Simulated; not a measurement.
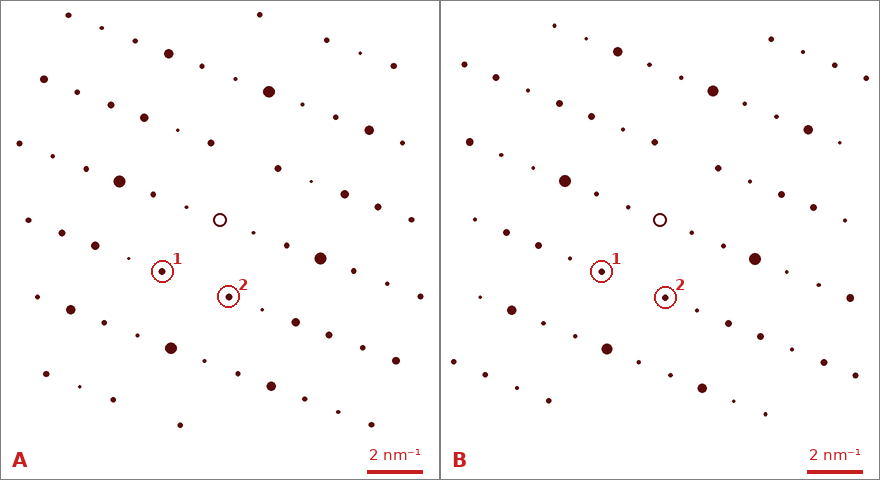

Kinematic electron diffraction patterns (200 kV, B = 0.5 Å², same scale) along [010] of the run's own cell, for the start and the end of one relaxation of As2Au with DFT PBE, scalar-relativistic, plane waves, PAW. k mesh 10×10×6. The start is a generated model structure, and the relaxation ends in the nearest stationary point of its symmetry, not necessarily the ground state. Spot 1 is -1 0 -1 and spot 2 is -1 0 1 in both.

Start structure:

```
As Au
1.0
     3.95370    0.00000    0.00000
     0.00000    3.95370    0.00000
     0.00000    0.00000    7.58267
As Au
4 2
Cartesian
  0.0000 0.0000 0.0000
  1.9768 1.9768 0.0000
  0.0000 1.9768 2.7682
  1.9768 0.0000 4.8145
  0.0000 1.9768 5.3355
  1.9768 0.0000 2.2471
```

> Which pattern belongs to the start structure, and which to the relaxed one?

A is the start: its cell gives d(1) = 3.506 Å, d(2) = 3.506 Å and an angle of 55.1°. B is the relaxed structure, with d(1) = 3.487 Å (-0.5 %), d(2) = 3.487 Å (-0.5 %) and 52.3°.

> Name reflections whose intensity changes strongly on relaxation.

1 0 -3 goes from 22 to 9.9 % of the strongest spot.

> Summarise the relaxation behind the change.

The volume changed by +0.7 % to 19.90 Å³ an atom; with the mean shift removed, the atoms moved by up to 0.11 Å relative to the cell; the space group stayed P4/nmm (No. 129); the free energy fell by 6.2 meV an atom. Relaxed cell: a = 3.884 Å, b = 3.884 Å, c = 7.914 Å, α = 90.00°, β = 90.00°, γ = 90.00°.

Timing: the PBE cell relaxation behind this (6 atoms in its input) needed 4.1 min of wall time on one thread of Arm Neoverse V1, with a peak memory of 0.66 GiB. Launch command: `dft run input.yaml --threads 1 --pin off --max-ram 2560MiB --backend cpu --events-out ev --progress --plain --runs-dir out`. The host was shared with other jobs. The program was a development build.
